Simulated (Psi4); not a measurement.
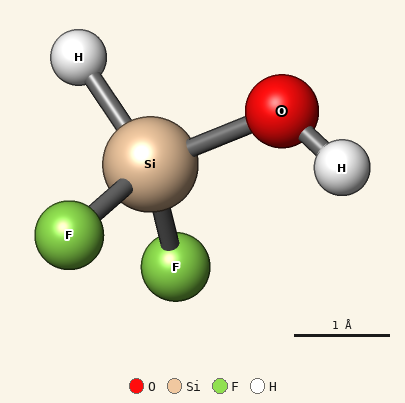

**Figure 1.** The input geometry (ball-and-stick view, seen at a tilt).

**Run report: SiH₂OF₂, single-point calculation**

The run: single-point calculation of SiH₂OF₂, SMILES O[SiH](F)F. Method and program: TPSSh/6-311+G**, RKS (Psi4 1.11).

The geometry comes from this level: PBE0-D4/def2-TZVP.

### Input (input.inp)
```
memory 1.6 GB

molecule geom {
  0 1
  O      0.027700     1.137900    -0.556400
  Si     0.121400    -0.236200     0.285200
  F      0.731800    -1.405100    -0.592400
  F     -1.315500    -0.739700     0.722100
  H     -0.477400     1.183000    -1.369500
  H      0.954100    -0.003800     1.464900
  symmetry c1
}

set globals {
  basis 6-311+G**
  scf_type df
  guess sapgau
}

energy('tpssh')
```

Run on 1 thread of Intel Xeon @ 2.50GHz (Skylake/Cascade Lake), 12 GiB of memory available, shared host.

Launch command:
```bash
psi4 -i input.inp -o input.out -n 1
```

### Output
```
Psi4 1.11 release

   => Loading Basis Set <=

    Name: 6-311+G**
    Role: ORBITAL
    Keyword: BASIS

         ---------------------------------------------------------
                                   SCF
                              RKS Reference
                        1 Threads,   1525 MiB Core
         ---------------------------------------------------------

  ==> Geometry <==

    Molecular point group: c1
    Full point group: C1

    Geometry (in Angstrom), charge = 0, multiplicity = 1:

       Center              X                  Y                   Z               Mass
    ------------   -----------------  -----------------  -----------------  -----------------
         O            0.108304111898     1.470901350789    -0.575923749077    15.994914619570
         SI           0.202004111898     0.096801350789     0.265676250923    27.976926534650
         F            0.812404111898    -1.072098649211    -0.611923749077    18.998403162730
         F           -1.234895888102    -0.406698649211     0.702576250923    18.998403162730
         H           -0.396795888102     1.516001350789    -1.389023749077     1.007825032230
         H            1.034704111898     0.329201350789     1.445376250923     1.007825032230

  Running in c1 symmetry.

  Rotational constants: A =      0.23987  B =      0.22862  C =      0.13559 [cm^-1]
  Rotational constants: A =   7191.16528  B =   6853.78269  C =   4064.84234 [MHz]
  Nuclear repulsion =  188.413949648360358

  Charge       = 0
  Multiplicity = 1
  Electrons    = 42
  Nalpha       = 21
  Nbeta        = 21

  ==> Algorithm <==

  SCF Algorithm Type is DF.
  DIIS enabled.
  MOM disabled.
  Fractional occupation disabled.
  Guess Type is SAPGAU.
  Energy threshold   = 1.00e-06
  Density threshold  = 1.00e-06
  Integral threshold = 1.00e-12

  ==> Primary Basis <==

  Basis Set: 6-311+G**
    Blend: 6-311+G**
    Number of shells: 52
    Number of basis functions: 108
    Number of Cartesian functions: 112
    Spherical Harmonics?: true
    Max angular momentum: 2

  ==> DFT Potential <==

   => LibXC <=

    Version 7.1.2

   => Composite Functional: TPSSH <=

    TPSSh Hyb-GGA Exchange-Correlation Functional

    Deriv               =              1
    GGA                 =           TRUE
    Meta                =           TRUE

    Exchange Hybrid     =           TRUE
    MP2 Hybrid          =          FALSE

   => Exchange Functionals <=

    0.9000   Tao, Perdew, Staroverov & Scuseria

   => Exact (HF) Exchange <=

    0.1000               HF

   => Correlation Functionals <=

    1.0000   Tao, Perdew, Staroverov & Scuseria

   => LibXC Density Thresholds  <==

    XC_HYB_MGGA_XC_TPSSH:  1.00E-15

   => Molecular Quadrature <=

    Radial Scheme          =       TREUTLER
    Pruning Scheme         =           NONE
    Nuclear Scheme         =       TREUTLER

    Blocking Scheme        =         OCTREE
    BS radius alpha        =              1
    Pruning alpha          =              1
    Radial Points          =             75
    Spherical Points       =            302
    Total Points           =         131691
    Total Blocks           =           1058
    Max Points             =            256
    Max Functions          =            106
    Weights Tolerance      =       1.00E-15

   => Loading Basis Set <=

    Name: (6-311+G** AUX)
    Role: JKFIT
    Keyword: DF_BASIS_SCF

   => Loading Basis Set <=

    Name: SAP_HELFEM_LARGE
    Role: ORBITAL
    Keyword: SAPGAU_BASIS

  ==> Integral Setup <==

  DFHelper Memory: AOs need 0.049 GiB; user supplied 0.363 GiB.
  SCF_SUBTYPE=INCORE selected. In-core MEM_DF algorithm will be used.
  Using in-core AOs.

  ==> MemDFJK: Density-Fitted J/K Matrices <==

    J tasked:                   Yes
    K tasked:                   Yes
    wK tasked:                   No
    Memory [MiB]:               371
    Algorithm:                 Core
    Schwarz Cutoff:           1E-12
    Mask sparsity (%):       2.0748
    Fitting Condition:        1E-10

   => Auxiliary Basis Set <=

  Basis Set: (6-311+G** AUX)
    Blend: HEAVY-AUG-CC-PVTZ-JKFIT
    Number of shells: 152
    Number of basis functions: 518
    Number of Cartesian functions: 643
    Spherical Harmonics?: true
    Max angular momentum: 4

  Cached 100.0% of DFT collocation blocks in 0.755 [GiB].

  Minimum eigenvalue in the overlap matrix is 1.1518613418E-03.
  Reciprocal condition number of the overlap matrix is 1.6309104145E-04.
    Using symmetric orthogonalization.

  ==> Pre-Iterations <==

   -------------------------------------------------------
    Irrep   Nso     Nmo     Nalpha   Nbeta   Ndocc  Nsocc
   -------------------------------------------------------
     A        108     108      21      21      21       0
   -------------------------------------------------------
    Total     108     108      21      21      21       0
   -------------------------------------------------------

  ==> Iterations <==

                           Total Energy        Delta E     RMS |[F,P]|

   @DF-RKS iter   1:  -565.49541516045872   -5.65495e+02   1.08020e-02 ADIIS/DIIS
   @DF-RKS iter   2:  -564.93979573686363    5.55619e-01   1.40719e-02 ADIIS/DIIS
   @DF-RKS iter   3:  -565.83056203778256   -8.90766e-01   3.27722e-03 ADIIS/DIIS
   @DF-RKS iter   4:  -565.86954495711154   -3.89829e-02   1.36253e-03 ADIIS/DIIS
   @DF-RKS iter   5:  -565.87503742082720   -5.49246e-03   5.43942e-04 ADIIS/DIIS
   @DF-RKS iter   6:  -565.87608212627526   -1.04471e-03   6.58573e-05 DIIS
   @DF-RKS iter   7:  -565.87609412356301   -1.19973e-05   8.41340e-06 DIIS
   @DF-RKS iter   8:  -565.87609434226113   -2.18698e-07   1.41149e-06 DIIS
   @DF-RKS iter   9:  -565.87609435125898   -8.99786e-09   2.24093e-07 DIIS
  Energy and wave function converged.

  ==> Post-Iterations <==

   Electrons on quadrature grid:
      Ntotal   =   41.9999452274 ; deviation = -5.477e-05

    Orbital Energies [Eh]
    ---------------------

    Doubly Occupied:

       1A    -66.064593     2A    -24.608288     3A    -24.608258
       4A    -19.087006     5A     -5.299084     6A     -3.648792
       7A     -3.647986     8A     -3.644316     9A     -1.199476
      10A     -1.179555    11A     -1.025291    12A     -0.591426
      13A     -0.523828    14A     -0.488151    15A     -0.468459
      16A     -0.447367    17A     -0.425857    18A     -0.410692
      19A     -0.378894    20A     -0.373530    21A     -0.348744

    Virtual:

      22A     -0.016774    23A      0.015527    24A      0.017966
      25A      0.026847    26A      0.076891    27A      0.083145
      28A      0.100177    29A      0.108453    30A      0.121886
      31A      0.177465    32A      0.179590    33A      0.194981
      34A      0.221894    35A      0.228582    36A      0.270754
      37A      0.280359    38A      0.287110    39A      0.300633
      40A      0.305226    41A      0.316880    42A      0.325717
      43A      0.337660    44A      0.393664    45A      0.412950
      46A      0.437820    47A      0.478140    48A      0.590961
      49A      0.593233    50A      0.631518    51A      0.866237
      52A      0.904174    53A      0.946114    54A      1.020878
      55A      1.026980    56A      1.066271    57A      1.184106
      58A      1.191695    59A      1.206989    60A      1.275755
      61A      1.310618    62A      1.329388    63A      1.352733
      64A      1.354517    65A      1.394806    66A      1.399788
      67A      1.469032    68A      1.554045    69A      1.571685
      70A      1.686167    71A      1.913004    72A      1.968182
      73A      2.023129    74A      2.077154    75A      2.515958
      76A      2.757926    77A      2.870760    78A      3.010954
      79A      3.075501    80A      3.325124    81A      3.750262
      82A      3.756371    83A      3.758846    84A      3.765019
      85A      3.767944    86A      3.783078    87A      3.828490
      88A      3.845456    89A      3.907482    90A      4.091434
      91A      4.244702    92A      4.946610    93A      5.005176
      94A      5.469824    95A      5.750266    96A      6.276562
      97A      6.288588    98A      6.318936    99A      6.351149
     100A      6.369386   101A      6.381320   102A     11.393595
     103A     11.417221   104A     11.448262   105A     50.030361
     106A     66.984333   107A     67.000625   108A    141.458056

    Final Occupation by Irrep:
              A
    DOCC [    21 ]
    NA   [    21 ]
    NB   [    21 ]

  @DF-RKS Final Energy:  -565.87609435125898

   => Energetics <=

    Nuclear Repulsion Energy =            188.4139496483603580
    One-Electron Energy =               -1159.9625786733702171
    Two-Electron Energy =                 452.1072020273774115
    DFT Exchange-Correlation Energy =     -46.4346673536265371
    Empirical Dispersion Energy =           0.0000000000000000
    VV10 Nonlocal Energy =                  0.0000000000000000
    Total Energy =                       -565.8760943512589847

Computation Completed

Properties will be evaluated at   0.000000,   0.000000,   0.000000 [a0]

Properties computed using the SCF density matrix

 Multipole Moments:

 ------------------------------------------------------------------------------------
     Multipole            Electronic (a.u.)      Nuclear  (a.u.)        Total (a.u.)
 ------------------------------------------------------------------------------------

 L = 1.  Multiply by 2.5417464519 to convert [e a0] to [Debye]
 Dipole X            :         -1.0500045            1.0015033           -0.0485013
 Dipole Y            :         -2.7576154            3.1340290            0.3764136
 Dipole Z            :         -0.2390461           -0.0296639           -0.2687100
 Magnitude           :                                                    0.4650211

 ------------------------------------------------------------------------------------

	total time  =         11 seconds =       0.18 minutes

    Psi4 run time: 0:00:11.37
```

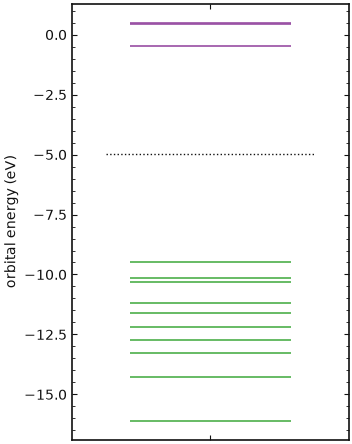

**Figure 2.** Orbital energies near the frontier; the dotted line parts filled from empty levels, and levels within 0.02 eV of each other stand side by side. Highest filled −9.49 eV, lowest empty −0.46 eV, 9.03 eV apart.

### Key numbers

| quantity | value |
| --- | --- |
| outcome | converged |
| total energy | −565.876094 hartree |
| basis functions | 108 |
| HOMO | −9.49 eV |
| LUMO | −0.46 eV |
| dipole moment | 1.18 D |
| wall time | 13 s |
| peak memory | 1 GiB |
